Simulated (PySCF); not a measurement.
# Run report: C5H14P2S, NMR shielding calculation

C5H14P2S, computed with GIAO wB97X-D/pcSseg-1 NMR shielding, non-relativistic, gas phase (PySCF 2.14.0).

The geometry comes from this level: PBE0-D3(BJ)/def2-SVP. It belongs to a series of runs on one base structure; here: phosphine turned into its sulfide. Figures and captions count atoms from 1; the log counts them from 0 in places.

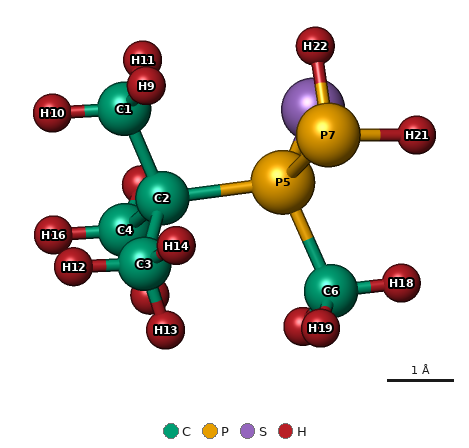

*The structure as given in the input (ball-and-stick view, seen at an oblique angle; atoms are numbered from 1 in the order of the input).*

**Input file**
```
{"job": {"kind": "nmr", "xc": "wB97X-D", "basis": "pcSseg-1", "pop": false}, "charge": 0, "multiplicity": 1}
C      1.444906    -1.196287     0.645287
C      0.748756     0.068189     0.140832
C      0.515495     1.054389     1.283688
C      1.579548     0.710925    -0.970128
P     -0.880699    -0.473326    -0.616178
C     -1.854697     1.046168    -0.896981
P     -1.976424    -1.400283     1.098035
S     -0.686573    -1.576275    -2.218126
H      0.908595    -1.650021     1.494070
H      2.459949    -0.946235     0.993773
H      1.525545    -1.944770    -0.157569
H      1.476897     1.273924     1.776084
H      0.106687     2.010873     0.925258
H     -0.164292     0.650627     2.050371
H      1.121442     1.640542    -1.342166
H      2.577739     0.965826    -0.578030
H      1.697216     0.022993    -1.819851
H     -2.795593     0.748985    -1.380198
H     -2.065327     1.587571     0.036271
H     -1.300469     1.691982    -1.593211
H     -3.122782    -1.607847     0.273147
H     -1.442856    -2.689525     0.805959
```

The first line tells a small driver script what to run in PySCF; the rest is the geometry in Å.

Command:
```bash
OMP_NUM_THREADS=1 python <driver script> task.json out
```

**Output**
```
coarse grid: 18984 points
cycle   1  E = -1279.6099123614  dE =  9.034e-01  |g| = 4.916e-01  |ddm| = 4.079e+00
cycle   2  E = -1279.6200639406  dE = -1.015e-02  |g| = 5.150e-01  |ddm| = 1.680e+00
cycle   3  E = -1279.6890847812  dE = -6.902e-02  |g| = 5.850e-02  |ddm| = 8.674e-01
cycle   4  E = -1279.6899062923  dE = -8.215e-04  |g| = 2.622e-02  |ddm| = 1.081e-01
cycle   5  E = -1279.6900981921  dE = -1.919e-04  |g| = 5.696e-03  |ddm| = 3.540e-02
cycle   6  E = -1279.6901087715  dE = -1.058e-05  |g| = 2.002e-03  |ddm| = 1.195e-02
cycle   7  E = -1279.6901099965  dE = -1.225e-06  |g| = 4.682e-04  |ddm| = 3.580e-03
final grid: 166848 points
cycle   8  E = -1279.7498333254  dE = -2.697e-04  |g| = 6.299e-03  |ddm| = 5.059e-02
cycle   9  E = -1279.7498379970  dE = -4.672e-06  |g| = 4.964e-03  |ddm| = 1.427e-02
cycle  10  E = -1279.7498438875  dE = -5.891e-06  |g| = 9.137e-04  |ddm| = 7.339e-03
cycle  11  E = -1279.7498441430  dE = -2.555e-07  |g| = 3.728e-04  |ddm| = 2.104e-03
cycle  12  E = -1279.7498441836  dE = -4.061e-08  |g| = 9.174e-05  |ddm| = 6.557e-04
cycle  13  E = -1279.7498441868  dE = -3.215e-09  |g| = 2.380e-05  |ddm| = 2.115e-04
cycle  14  E = -1279.7498441872  dE = -4.011e-10  |g| = 1.005e-05  |ddm| = 1.097e-04
```

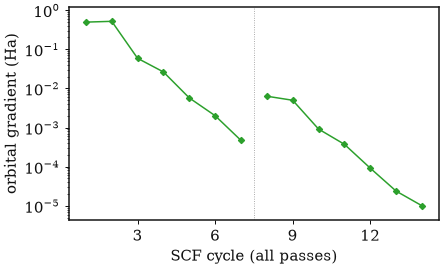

*Convergence of the self-consistent field: orbital gradient against the SCF cycle. The dotted line marks the change from a coarse to the final integration grid.*

The first 7 cycles use a coarse grid, the final grid takes over at cycle 8, and the field converges after 14 cycles in all.

```
converged SCF energy = -1279.7498441872

GIAO shielding tensors (ppm)
atom      isotropic    diamagn.    paramagn.     s11        s22        s33       span
  0 C      158.968     248.641     -89.672    141.812    151.029    184.064     42.252
  1 C      147.648     252.446    -104.798    138.932    141.871    162.141     23.209
  2 C      158.058     248.922     -90.865    143.166    147.531    183.476     40.310
  3 C      160.555     247.796     -87.241    146.845    151.478    183.342     36.497
  4 P      264.231     966.313    -702.082    167.880    224.033    400.779    232.899
  5 C      164.133     256.650     -92.516    147.781    157.337    187.281     39.499
  6 P      429.713     967.470    -537.758    316.338    407.114    565.686    249.347
  7 S      660.597    1059.885    -399.287    534.715    672.454    774.623    239.908
  8 H       30.756      32.077      -1.321     25.593     30.274     36.400     10.808
  9 H       30.688      31.189      -0.501     26.292     28.142     37.630     11.337
 10 H       29.428      31.384      -1.956     24.434     29.409     34.442     10.008
 11 H       30.334      31.354      -1.020     26.078     27.623     37.302     11.224
 12 H       30.597      32.517      -1.920     26.201     29.193     36.398     10.197
 13 H       29.918      31.594      -1.676     24.888     29.701     35.165     10.277
 14 H       30.726      31.881      -1.155     25.877     29.161     37.141     11.264
 15 H       30.704      31.074      -0.370     26.435     28.154     37.523     11.089
 16 H       29.306      31.228      -1.923     23.787     29.799     34.332     10.545
 17 H       30.039      30.145      -0.106     26.118     27.844     36.155     10.037
 18 H       30.019      32.202      -2.183     25.307     28.436     36.314     11.007
 19 H       29.886      31.809      -1.923     25.398     28.787     35.474     10.076
 20 H       28.298      29.659      -1.360     24.341     26.872     33.681      9.340
 21 H       28.300      30.064      -1.764     24.056     27.284     33.561      9.505
```

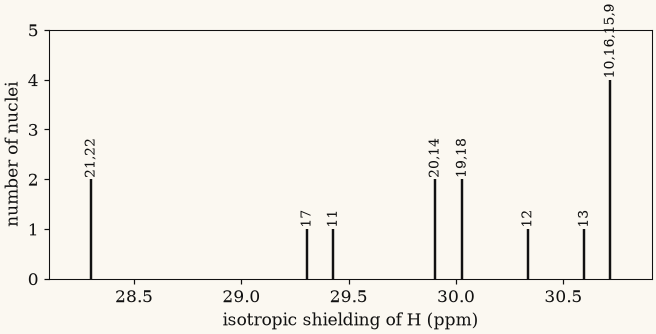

*Isotropic shieldings of the hydrogen nuclei in this fixed geometry, labelled by atom number; shielding grows to the right, so chemical shift grows to the left.*

The least shielded is H21 (28.3 ppm), the most shielded H9 (30.8 ppm).

**Key numbers**

```tsv
quantity	value
outcome	converged
total energy	−1279.749844 hartree
HOMO	−7.97 eV
LUMO	1.25 eV
dipole moment	3.92 D
isotropic shielding, C	147.6 to 164.1 ppm
isotropic shielding, P	264.2 to 429.7 ppm
isotropic shielding, S	660.6 ppm
isotropic shielding, H	28.3 to 30.8 ppm
hardware	1 CPU thread, shared host
wall time	81 s
peak memory	1.3 GiB
```

Hardware: one thread of Intel Xeon Platinum 8259CL. The machine was shared with other jobs.
